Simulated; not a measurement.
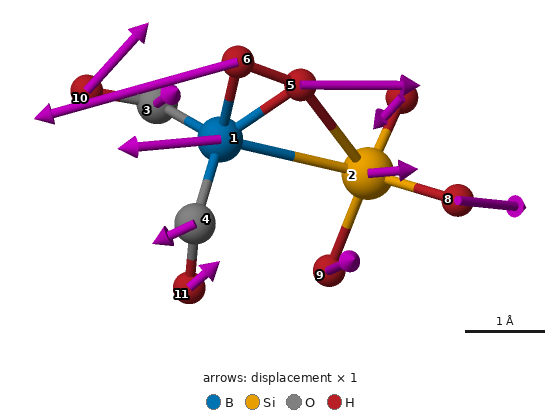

A relaxation of BSiH₇O₂. The starting structure is drawn; purple arrows show the displacements, at their true length. The two geometries are superimposed by the best rigid fit.

Style: ball-and-stick. Shown at a tilt.

Theory: RKS B3LYP-D4/def2-SVPD.

Input file:
```yaml
crystal:
  periodic: [false, false, false]
  atoms:
    - {symbol: B, position_ang: [-0.577963, 0.476268, 0.131011]}
    - {symbol: Si, position_ang: [1.257998, -0.702411, -0.099542]}
    - {symbol: O, position_ang: [-0.757751, 0.999540, -1.164171]}
    - {symbol: O, position_ang: [-1.531695, -0.295311, 0.827941]}
    - {symbol: H, position_ang: [0.460857, 0.845575, 0.788950]}
    - {symbol: H, position_ang: [-0.324270, 1.469156, 1.009363]}
    - {symbol: H, position_ang: [2.335743, -0.097760, -0.923986]}
    - {symbol: H, position_ang: [1.840952, -1.257118, 1.152635]}
    - {symbol: H, position_ang: [0.602701, -1.807515, -0.852638]}
    - {symbol: H, position_ang: [-1.583133, 1.484751, -1.236923]}
    - {symbol: H, position_ang: [-1.723438, -1.114975, 0.367361]}
basis:
  gaussian: {orbitals: def2-SVPD}
hamiltonian: {xc: {name: B3LYP}, dispersion: d4}
relax: {f_tol: 0.03, max_steps: 60, escape_saddle: false}
```

Run as
```bash
dft run in.yaml --threads 4 --pin off --events-out ev --progress --plain --max-ram 9574MiB
```

> Which element moves most?

Hydrogen: up to 2.72 Å, against 1.37 Å for boron.

> What did the optimiser do to the structure, and how much energy did it gain?

After 39 accepted moves (41 points after the start) the energy has fallen by 238.3 kJ/mol. Largest force component: 0.19 eV/Å at the start, 0.028 eV/Å at the end. The line search rejected the trial steps at points 28, 34 of the run, counted from 0. The forces were under the threshold at step 32 (counted from 0), but the run went on from there. The atom that moves furthest after the best rigid fit is H6 (2.72 Å). By element the largest moves are H 2.72 Å, B 1.37 Å, O 0.67 Å, Si 0.65 Å. Near-neighbour distances that change, for instance: H5–H6 1.027 → 5.035 Å, B1–H5 1.284 → 3.987 Å, B1–Si2 2.194 → 4.112 Å, Si2–H5 1.955 → 1.486 Å. Bonds break, among them: B1–H5 (1.28 → 3.99 Å), B1–Si2 (2.19 → 4.11 Å). Bond angles that change, for instance: O4–B1–H6 102.0° → 119.1°, O3–B1–H6 110.4° → 121.7°, O3–B1–O4 124.8° → 119.1°. The run took 82 s on 4 threads of Arm Neoverse V2, with other jobs on the host.
